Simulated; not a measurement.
## Stack of 1T-SnS2 under H-SiSi-Cl chair, shifted by a third of the diagonal in a perpendicular field

Wanted: the out-of-plane response of the stack of 1T-SnS2 under H-SiSi-Cl chair, shifted by a third of the diagonal. A positive field points along +c.

Main program and level: unnamed code; plane-wave DFT, PBE-D3(BJ), built-in PAW, in the first sound run; inputs show where later runs differ.

## 1. Set-up

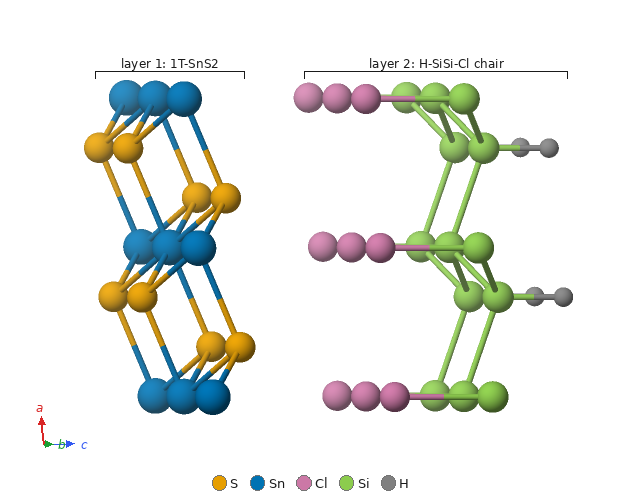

The cell as given, from the side, with the c axis across the page (sulfur orange, tin blue, chlorine pink, silicon green, hydrogen grey). 2×2×1 cells are drawn. Some periodic images of atoms are drawn too.

The cell holds 7 atoms: 2 S, 1 Sn, 1 Cl, 2 Si and 1 H. Its edges and angles: a = 3.682 Å, b = 3.681 Å, c = 49.355 Å, α = 90.0°, β = 90.0°, γ = 120.0°. Regions: layer 1: 1T-SnS2, 3 atoms (2 S and 1 Sn); layer 2: H-SiSi-Cl chair, 4 atoms (1 Cl, 2 Si and 1 H). Vacuum lies along c.

## 2. Relaxation

The starting cell is a guess, so the in-plane lattice and the atoms are relaxed first, with the slab cut off from its images along the normal.

Contents of input.yaml:

```yaml
crystal:
  lattice:
    - [3.6815, 0.0, 0.0]
    - [-1.84075, 3.188272524, 0.0]
    - [0.0, 0.0, 49.355166844]
  atoms:
    - { symbol: S, position: [0.6666666667, 0.3333333333, 0.4072521944] }
    - { symbol: Sn, position: [0.0, 0.0, 0.4256410172] }
    - { symbol: S, position: [0.3333333333, 0.6666666667, 0.4440298401] }
    - { symbol: Cl, position: [0.0, 0.0, 0.5058268149] }
    - { symbol: Si, position: [0.0, 0.0, 0.5489833907] }
    - { symbol: Si, position: [0.6666666667, 0.3333333333, 0.5639767551] }
    - { symbol: H, position: [0.6666666667, 0.3333333333, 0.5927478056] }
  periodic: [true, true, false]
kpoints:
  mp_grid: { grid: [12, 12, 1] }
hamiltonian:
  xc: pbe
  dispersion: d3bj
scf:
  occupations: { method: fermi_dirac, width: 0.05 }
  convergence: { dr2_threshold: 1.0e-09 }
relax:
  f_tol: 0.004
  max_steps: 90
  cell: {}
output:
  write_potential: true
  write_density: true
  volumetric_format: npy
```

Command:

```bash
dft run input.yaml --threads 4 --pin off --max-ram 6144MiB --backend cpu --events-out ev --progress --plain --runs-dir out
```

Numbers of over 12 decimals in the logs are rounded to 6 here.

Log:

```text
Warning: relax.cell: scf.convergence.dr2_threshold = 1e-9 eV is looser than the 1.90777064515e-10 eV advised for a relaxation that steers and ends on the stress (1e-10 eV for each atom of the cell: 7, times the square of relax.cell.stress_2d_tol = 0.05 N/m over 19.2 Å (the atoms' height at the walk's start and 5 Å past either face), 2.610e-2 GPa, over a crystal's default 0.05). What an SCF threshold leaves in a stress goes as its square root, and in the free energy as the threshold itself, and one threshold admits the most on a small cell: [figures from the program's tests cut] Set scf.convergence.dr2_threshold to 1.90777064515e-10 eV or tighter. [rest of the remark cut]
Engine: dft, aarch64-unknown-linux-gnu
Pseudopotentials: kind: paw
Pseudopotential: S, paw, valence charge 6, recommended cutoff 420 eV (normal), S.paw
Pseudopotential: Sn, paw, valence charge 14, recommended cutoff 420 eV (normal), Sn.paw
Pseudopotential: Cl, paw, valence charge 7, recommended cutoff 420 eV (normal), Cl.paw
Pseudopotential: Si, paw, valence charge 4, recommended cutoff 420 eV (normal), Si.paw
Pseudopotential: H, paw, valence charge 1, recommended cutoff 420 eV (normal), H.paw
Functional definition: PBE
  parameter kappa = 0.804
  parameter beta = 0.066725
  exchange = pbe_x(kappa = kappa, mu = beta*pi^2/3)
  correlation = pbe_c(beta = beta)
Crystal: 7 atoms, lattice volume = 579.312 Å³
Basis set: ecut = 420 eV, 11337 PW (Γ), exchange–correlation on 50×50×720 points (8 copies of the dense FFT grid, shifted against one another)
Bands: 28, of which v1, the nominal top of the filled ones, is band 21 counted from 1 (20 counted from 0)
Symmetry: 6 space group operations
Space group: P3m1 (ITA 156), of the structure as read, at distance tolerance 8.3e-5 Å
k-points: 19 of 144 (time reversal used)
Non-local potential: S, projectors of the file, l = 0: 2, l = 1: 2, l = 2: 2
Non-local potential: Sn, projectors of the file, l = 0: 2, l = 1: 2, l = 2: 2, l = 3: 2
Non-local potential: Cl, projectors of the file, l = 0: 2, l = 1: 2, l = 2: 2
Non-local potential: Si, projectors of the file, l = 0: 2, l = 1: 2, l = 2: 2
Non-local potential: H, projectors of the file, l = 0: 2, l = 1: 1
PAW form: soft (Blöchl's): semilocal exchange-correlation on the pseudo side does not see the compensation charge
PAW one-centre angular grid: S, 110 points (default); XC on 64 Gauss nodes
PAW one-centre angular grid: Sn, 590 points (default); XC on 64 Gauss nodes
PAW one-centre angular grid: Cl, 110 points (default); XC on 64 Gauss nodes
PAW one-centre angular grid: Si, 110 points (default); XC on 64 Gauss nodes
PAW one-centre angular grid: H, 110 points (default); XC on 64 Gauss nodes
Initial density: superposition of atomic densities (neutral atoms: chi_scale 0, normalization atom), corrected by the library's trained network
Initial wavefunctions: pseudopotential atomic-orbital guess
Functional: x = pbe(κ = 0.804, μ = 0.219515), c = pbe(β = 0.066725)
SCF iter   1: F=—  HF=-10195.101521 eV  |F-HF|=—  |Δ(HF+E_count)|=         —  Δρ=2.03e-3  dr2=8.26e-2  ethr=1.77e-3  ⟨swp⟩=18.1  Hψ=5319  notcnv=0
preconditioner: auto → Resta (q_TF=auto, 1.762 Å⁻¹)  ε∞=1.8  [insulator: Δε(μ)=1.688 eV  Ē_g=10.049 eV  σ=0.050 eV  W_gap=1.00  n_scr=26 (ndim 8)  ℏωp=8.7 eV  f_vac=0.751  D(μ)=0.00/eV (n_scr^D=0)  ε∞_Penn≈1.8  vacuum switching on, ρ_ref=7.3e-3 e/Å³]
SCF iter   2: F=—  HF=-10195.088130 eV  |F-HF|=—  |Δ(HF+E_count)|=   1.34e-2  Δρ=1.06e-3  dr2=3.51e-2  ethr=1.97e-4  ⟨swp⟩=5.1  Hψ=1306  notcnv=0  defer=36
SCF iter   3: F=—  HF=-10195.082950 eV  |F-HF|=—  |Δ(HF+E_count)|=   5.18e-3  Δρ=5.14e-4  dr2=2.21e-3  ethr=8.35e-5  ⟨swp⟩=3.6  Hψ=849  notcnv=0  defer=36
SCF iter   4: F=—  HF=-10195.083247 eV  |F-HF|=—  |Δ(HF+E_count)|=   2.97e-4  Δρ=2.00e-4  dr2=2.43e-4  ethr=5.25e-6  ⟨swp⟩=3.3  Hψ=1284  notcnv=0  defer=30
SCF iter   5: F=—  HF=-10195.083455 eV  |F-HF|=—  |Δ(HF+E_count)|=   2.08e-4  Δρ=4.38e-5  dr2=1.53e-5  ethr=5.80e-7  ⟨swp⟩=3.2  Hψ=1019  notcnv=0  defer=30
SCF iter   6: F=—  HF=-10195.083514 eV  |F-HF|=—  |Δ(HF+E_count)|=   5.91e-5  Δρ=1.62e-5  dr2=4.20e-6  ethr=3.64e-8  ⟨swp⟩=3.4  Hψ=1136  notcnv=0  defer=30
SCF iter   7: F=—  HF=-10195.083535 eV  |F-HF|=—  |Δ(HF+E_count)|=   2.12e-5  Δρ=8.99e-6  dr2=1.36e-6  ethr=9.99e-9  ⟨swp⟩=3.3  Hψ=1039  notcnv=0  defer=32
SCF iter   8: F=—  HF=-10195.083536 eV  |F-HF|=—  |Δ(HF+E_count)|=   1.62e-7  Δρ=3.33e-6  dr2=7.62e-8  ethr=3.24e-9  ⟨swp⟩=2.8  Hψ=764  notcnv=0  defer=32
SCF iter   9: F=—  HF=-10195.083536 eV  |F-HF|=—  |Δ(HF+E_count)|=   1.06e-7  Δρ=9.30e-7  dr2=5.17e-9  ethr=1.82e-10  ⟨swp⟩=3.3  Hψ=1112  notcnv=0  defer=32
SCF iter  10: F=-10195.083536 eV  HF=-10195.083536 eV  |F-HF|=8.68e-10  |Δ(HF+E_count)|=   1.50e-8  Δρ=2.41e-7  dr2=4.07e-10  ethr=2.38e-12  ⟨swp⟩=13.1  Hψ=4560  notcnv=0
SCF 1 converged in 10 iterations: F = -10195.083536 eV  dr2 = 4.07e-10
  greatest PAW one-centre occupation: 0.994 electrons in one spin orbital (limit 2), on the Sn atom at site 1 (counted from 0), in its partial waves of l = 2
relax step   1: F+E_penalty+E_count = -10195.08353573 eV  Δ(F+E_penalty+E_count) = +0.000e0 eV  max|allowed force component| = 6.398e0 eV/Å  Δτ_max = 0.0000 Å  P = +31.863 N/m  Ω = 579.312 Å³  fix = [c, alpha, beta]  reactions: c +0.000 N/m  (10 SCF iters, accepted)
Crystal: 7 atoms, lattice volume = 591.778 Å³
Basis set: ecut = 420 eV, 11649 PW (Γ), exchange–correlation on 50×50×720 points (8 copies of the dense FFT grid, shifted against one another)
Initial density: handed on by an earlier stage of this run
Initial wavefunctions: those handed on with the density
iter 1 solved again at ethr=4.39e-4 eV; its pass at ethr=3.10e-3 eV (dr2=1.85e-1 eV) is discarded
SCF iter   1: F=—  HF=-10197.552484 eV  |F-HF|=—  |Δ(HF+E_count)|=         —  Δρ=4.39e-3  dr2=1.82e-1  ethr=4.39e-4  ⟨swp⟩=2.1  Hψ=4627  notcnv=0
preconditioner: auto → Resta (q_TF=auto, 1.756 Å⁻¹)  ε∞=1.8  [insulator: Δε(μ)=1.775 eV  Ē_g=9.868 eV  σ=0.050 eV  W_gap=1.00  n_scr=26 (ndim 8)  ℏωp=8.6 eV  f_vac=0.749  D(μ)=0.00/eV (n_scr^D=0)  ε∞_Penn≈1.8  vacuum switching on, ρ_ref=7.1e-3 e/Å³]
SCF iter   2: F=—  HF=-10197.508553 eV  |F-HF|=—  |Δ(HF+E_count)|=   4.39e-2  Δρ=1.93e-3  dr2=1.22e-2  ethr=4.34e-4  ⟨swp⟩=4.6  Hψ=1254  notcnv=0  defer=8
SCF iter   3: F=—  HF=-10197.507492 eV  |F-HF|=—  |Δ(HF+E_count)|=   1.06e-3  Δρ=9.15e-4  dr2=3.90e-3  ethr=2.91e-5  ⟨swp⟩=2.8  Hψ=1073  notcnv=0  defer=16
SCF iter   4: F=—  HF=-10197.507855 eV  |F-HF|=—  |Δ(HF+E_count)|=   3.63e-4  Δρ=4.08e-4  dr2=3.93e-3  ethr=9.28e-6  ⟨swp⟩=3.1  Hψ=892  notcnv=0  defer=16
[...]
relax step   6: F+E_penalty+E_count = -10198.98169554 eV  Δ(F+E_penalty+E_count) = +7.224e-3 eV  max|allowed force component| = 5.331e-1 eV/Å  Δτ_max = 0.0878 Å  P = -0.459 N/m  Ω = 606.732 Å³  energy of the carried Pulay correction = -2.908e-3 eV  fix = [c, alpha, beta]  (11 SCF iters, rejected (line search))
relax step   7: F+E_penalty+E_count = -10198.99292576 eV  Δ(F+E_penalty+E_count) = -4.006e-3 eV  max|allowed force component| = 3.014e-2 eV/Å  Δτ_max = 0.0351 Å  P = -0.057 N/m  Ω = 607.418 Å³  energy of the carried Pulay correction = -2.979e-3 eV  fix = [c, alpha, beta]  reactions: c -0.000 N/m  (10 SCF iters, accepted)
relax step   8: F+E_penalty+E_count = -10198.99323536 eV  Δ(F+E_penalty+E_count) = -3.096e-4 eV  max|allowed force component| = 1.743e-2 eV/Å  Δτ_max = 0.0161 Å  P = +0.000 N/m  Ω = 606.896 Å³  energy of the carried Pulay correction = -2.925e-3 eV  fix = [c, alpha, beta]  reactions: c +0.000 N/m  (9 SCF iters, accepted)
relax step   9: F+E_penalty+E_count = -10198.99324661 eV  Δ(F+E_penalty+E_count) = -1.126e-5 eV  max|allowed force component| = 6.828e-3 eV/Å  Δτ_max = 0.0046 Å  P = -0.008 N/m  Ω = 606.996 Å³  energy of the carried Pulay correction = -2.935e-3 eV  fix = [c, alpha, beta]  reactions: c -0.000 N/m  (8 SCF iters, accepted)
relax step  10: F+E_penalty+E_count = -10198.99325689 eV  Δ(F+E_penalty+E_count) = -1.028e-5 eV  max|allowed force component| = 9.104e-4 eV/Å  Δτ_max = 0.0014 Å  P = -0.001 N/m  Ω = 606.925 Å³  energy of the carried Pulay correction = -2.928e-3 eV  fix = [c, alpha, beta]  reactions: c -0.000 N/m  (7 SCF iters, accepted)
Basis set: ecut = 420 eV, 11901 PW (Γ), exchange–correlation on 54×54×720 points (8 copies of the dense FFT grid, shifted against one another)
Initial wavefunctions: pseudopotential atomic-orbital guess (no wavefunctions were taken with the density)
iter 1 solved again at ethr=5.76e-7 eV; its pass at ethr=3.10e-3 eV (dr2=2.42e-4 eV) is discarded
SCF iter   1: F=—  HF=-10198.994551 eV  |F-HF|=—  |Δ(HF+E_count)|=         —  Δρ=4.59e-5  dr2=8.16e-7  ethr=5.76e-7  ⟨swp⟩=5.5  Hψ=6575  notcnv=0
preconditioner: auto → Resta (q_TF=auto, 1.748 Å⁻¹)  ε∞=1.8  [insulator: Δε(μ)=0.506 eV  Ē_g=9.507 eV  σ=0.050 eV  W_gap=0.99  n_scr=26 (ndim 8)  ℏωp=8.5 eV  f_vac=0.732  D(μ)=0.01/eV (n_scr^D=0)  ε∞_Penn≈1.8  vacuum switching on, ρ_ref=6.6e-3 e/Å³]
SCF iter   2: F=—  HF=-10198.994962 eV  |F-HF|=—  |Δ(HF+E_count)|=   4.11e-4  Δρ=2.30e-5  dr2=2.16e-7  ethr=1.94e-9  ⟨swp⟩=3.3  Hψ=1222  notcnv=0
SCF iter   3: F=—  HF=-10198.995223 eV  |F-HF|=—  |Δ(HF+E_count)|=   2.61e-4  Δρ=4.20e-6  dr2=1.22e-7  ethr=5.14e-10  ⟨swp⟩=3.3  Hψ=1029  notcnv=0
SCF iter   4: F=—  HF=-10198.995238 eV  |F-HF|=—  |Δ(HF+E_count)|=   1.52e-5  Δρ=1.22e-6  dr2=1.93e-8  ethr=2.92e-10  ⟨swp⟩=2.4  Hψ=746  notcnv=0
SCF iter   5: F=—  HF=-10198.995240 eV  |F-HF|=—  |Δ(HF+E_count)|=   1.98e-6  Δρ=4.54e-7  dr2=3.44e-9  ethr=4.60e-11  ⟨swp⟩=3.3  Hψ=1008  notcnv=0
SCF iter   6: F=-10198.995241 eV  HF=-10198.995241 eV  |F-HF|=2.20e-9  |Δ(HF+E_count)|=   1.87e-7  Δρ=2.16e-7  dr2=5.28e-10  ethr=2.38e-12  ⟨swp⟩=16.8  Hψ=4694  notcnv=0
SCF 11 converged in 6 iterations: F = -10198.995241 eV  dr2 = 5.28e-10
relax step  11: F+E_penalty+E_count = -10198.99524066 eV  Δ(F+E_penalty+E_count) = -1.984e-3 eV  max|allowed force component| = 1.137e-3 eV/Å  Δτ_max = 0.0000 Å  P = -0.019 N/m  Ω = 606.925 Å³  fix = [c, alpha, beta]  reactions: c -0.000 N/m  stress off target by 1.92e-2 N/m on what of the cell is left free  SCF on the basis re-selected at this cell (its energy is not comparable with the rows above)  (6 SCF iters)
basis re-selected at this cell: Δ(F+E_penalty+E_count) = -1.984e-3 eV, ΔP = -0.019 N/m vs the last step (what re-selecting the basis moved, of the pressure what is left beyond the Pulay correction that the steps carried, after the strain that the cell walked since its last selection, with what the two solves' SCF thresholds leave and, on support functions, any second-order correction that the steps lacked; it is no measure of the basis error at this ecutwfc). The dense FFT grid was sized anew with the basis: this SCF ran on 27×27×360 points, the steps before it on 25×25×360, so part of this shift can come from that change (see relax.cell in the input reference). [rest of the remark cut]
WARN: The output density's exchange-correlation potential varies sharply where the density is thin. Do not read a vacuum level from v_tot or v_xc, or from such a field of the output density. On a cell that repeats whose density bears no net charge and no dipole along the vacuum's axis use v_es (v_loc + v_h of the components); under efield.dipole_correction with no amplitude use v_es + v_field, which holds any externa [...]
SCF converged after 6 iterations
Free energy (F): -10198.995241 eV
Harris-Foulkes:  -10198.995241 eV  (|F-HF|=2.20e-9)
Internal energy: -10198.995076 eV  (E = F + TS)
E sigma→0 (E₀):  -10198.995159 eV
Entropy (-TS):   -0.000164 eV (-0.023 meV/atom)
Fermi energy:    -4.988230 eV
--- Per-component energies (eV) ---
  E_band       = -620.787436
  E_kinetic    = 655.295813
  E_local      = -115324.041806  (includes V_loc(G=0)·N_el)
  E_nonlocal   = 109.149125
  E_hartree    = 57405.269814
  E_xc         = -800.339143
  E_vxc        = -494.551078  (∫ρ·V_xc dr)
  E_paw        = -7028.518989  (= ΣΔE_a)
  E_vpaw       = -377.181668  (= ΣTr[D̂ρ^β])
  E_aug_tail   = -0.001094  (compensation charges beyond the density's cutoff)
  E_ewald      = 54785.583838
  E_disp       = -1.392634  (pairwise vdW)
  E_smearing   = -0.000164  (= −TS)
  E_closure    = -0.000000  (closes the sum)
  Σ components = -10198.995241   (vs F -10198.995241, Δ=0.00e0)
--- Forces (eV/Å), atoms counted from 1 ---
  atom   1  S     -0.00000000     0.00000000     0.00086685
  atom   2  Sn     0.00000000    -0.00000000    -0.00017764
  atom   3  S      0.00000000    -0.00000000    -0.00093871
  atom   4  Cl    -0.00000000     0.00000000    -0.00048922
  atom   5  Si     0.00000000    -0.00000000     0.00104513
  atom   6  Si    -0.00000000     0.00000000     0.00083787
  atom   7  H     -0.00000000     0.00000000    -0.00113540
  max |Σ_I F_I| component: 8.88e-6 eV/Å
--- 2D stress c σ (N/m, compression-positive) ---
       -0.019242      -0.000000       0.000000
       -0.000000      -0.019242      -0.000000
        0.000000      -0.000000      -0.000000
  P = ½ c Tr σ = -0.0192 N/m
--- Band table (eV; the first three rows and the last of 19) ---
  k-point 0: bands = [... 17 lower, -6.4957, -6.4957, -5.2302, -5.2302, -4.1946, -3.3152, -2.6930, -1.5369, ... 3 higher]
  k-point 1: bands = [... 17 lower, -6.6932, -6.4050, -5.7961, -5.3773, -3.9016, -3.0264, -2.3202, -1.6702, ... 3 higher]
  k-point 2: bands = [... 17 lower, -6.8068, -6.6046, -6.3541, -5.6984, -3.6246, -2.8394, -1.9429, -1.7500, ... 3 higher]
  k-point 18: bands = [... 17 lower, -7.9436, -7.7734, -6.7153, -6.6894, -3.6058, -1.9476, -1.2376, -0.4367, ... 3 higher]
  the weakly bound empty levels are not read free of the cell's end (no_gap_told)
--- Relaxed structure (10 steps of the walk, 9 accepted, 1 SCFs on fresh bases) ---
  F+E_penalty+E_count = -10198.99524066 eV   max|allowed force component| = 1.137e-3 eV/Å   (the final SCF, on the basis selected at the relaxed cell)
  cell:  # Å, volume = 606.9251 Å³
    - [3.768217, 0, 0]
    - [-1.884109, 3.263372, 0]
    - [0, 0, 49.355166844]
  atoms:
    - { symbol: S, position: [0.666667, 0.333333, 0.390177] }
    - { symbol: Sn, position: [-2.3765971043137742e-17, 5.2867763092768395e-18, 0.419503] }
    - { symbol: S, position: [0.333333, 0.666667, 0.448815] }
    - { symbol: Cl, position: [-4.979612692568768e-18, 5.286776309277494e-18, 0.510620] }
    - { symbol: Si, position: [-7.246560717204835e-18, 5.286776309277492e-18, 0.552457] }
    - { symbol: Si, position: [0.666667, 0.333333, 0.568225] }
    - { symbol: H, position: [0.666667, 0.333333, 0.598660] }
```

It took 89 s on 4 threads of Arm Neoverse V2, shared host; peak memory 1.1 GiB; 5.8 min of CPU time.

The steps of the relaxation:

```
step  energy less that of the first step (eV)  largest force component (eV/Å)  volume (Å³)
   1                                   0.0000                          6.3978       579.31
   2                                  -2.4238                          3.9213       591.78
   3                                  -3.5700                          1.7590       595.27
   4                                  -3.8583                          0.2931       596.95
   5                                  -3.9054                          0.1684       605.34
   6                                  -3.8982                          0.5331       606.73
   7                                  -3.9094                          0.0301       607.42
   8                                  -3.9097                          0.0174       606.90
   9                                  -3.9097                          0.0068       607.00
  10                                  -3.9097                          0.0009       606.93
 11*                                  -3.9117                          0.0011       606.93
```

Relaxation steps marked * repeat the geometry before them on a plane-wave basis chosen anew for their cell, so energy and pressure can jump there. Relaxation step 6 was tried and not accepted.

Forces are held to the 6 operations that the run works with; a distortion that breaks them can't arise in this run.

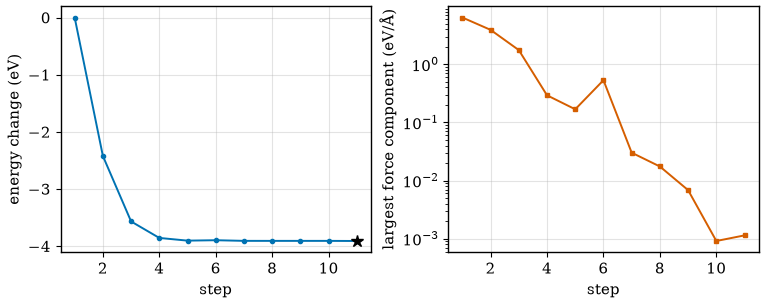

Energy and largest force along the relaxation. Stars mark steps on a basis chosen anew.

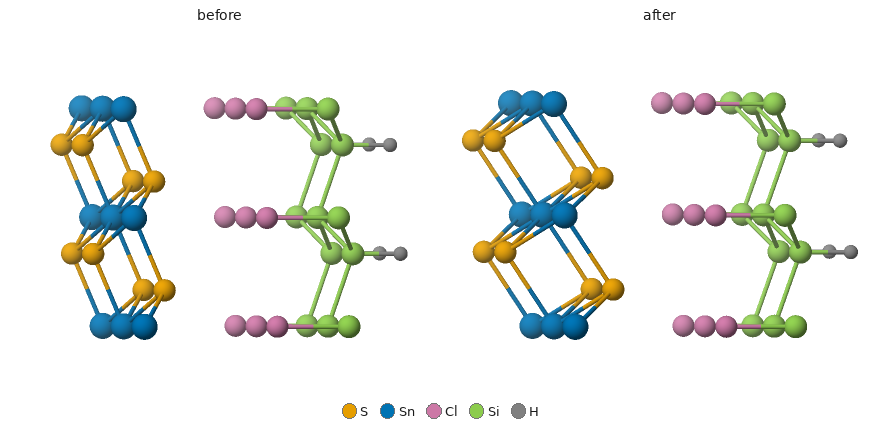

Before and after, at one scale.

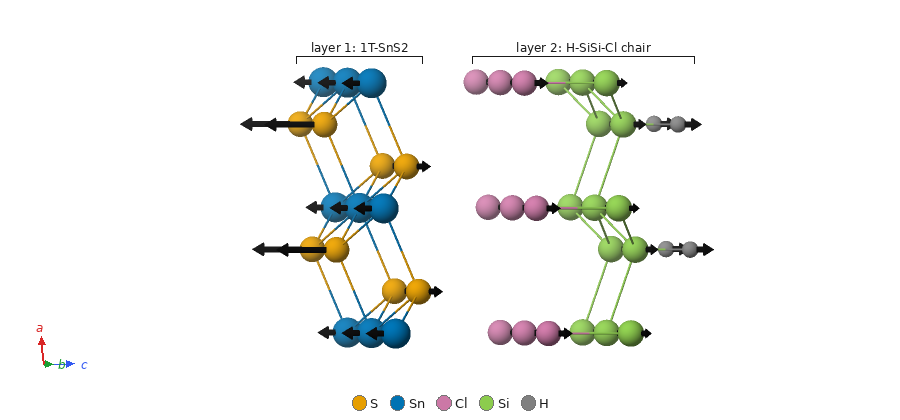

Displacements in the relaxation, exaggerated, measured against the changing cell; the longest in the cell stands for 0.84 Å. 2×2×1 cells are drawn. Some periodic images of atoms are drawn too.

```
cell as run  before  after  change
      a (Å)   3.682  3.768  +2.4 %
      b (Å)   3.681  3.768  +2.4 %
```

The atoms that moved most (Å, along periodic axes as changes of fractional coordinates times the final cell, across vacuum about the mean position):

```
atom     dx     dy      dz  length
  S1  0.000  0.000  -0.843   0.843
 Sn2  0.000  0.000  -0.303   0.303
  H7  0.000  0.000   0.292   0.292
 Cl4  0.000  0.000   0.237   0.237
  S3  0.000  0.000   0.236   0.236
 Si6  0.000  0.000   0.210   0.210
 Si5  0.000  0.000   0.171   0.171
```

This step gave:

| Property | Result |
| --- | --- |
| energy at zero smearing | -10198.9952 eV |

The lattice constant a goes from 3.682 to 3.768 Å.

(Continued in part 2 of 3.)

[Logs are printed without paths, hosts, clocks, repeated set-up lines and the standing remarks that a program may print on its own settings, such as how far it seeks lower states.]

[Hosts, paths, dates, database ids (printed as entryN), source tags and the programs' standing remarks are cut or masked in the printed files.]

[Maps of the electrostatic potential energy from the program leave out the sawtooth potential of an applied field or a dipole correction, so their vacuum need not be flat; planar profiles and work functions include it.]
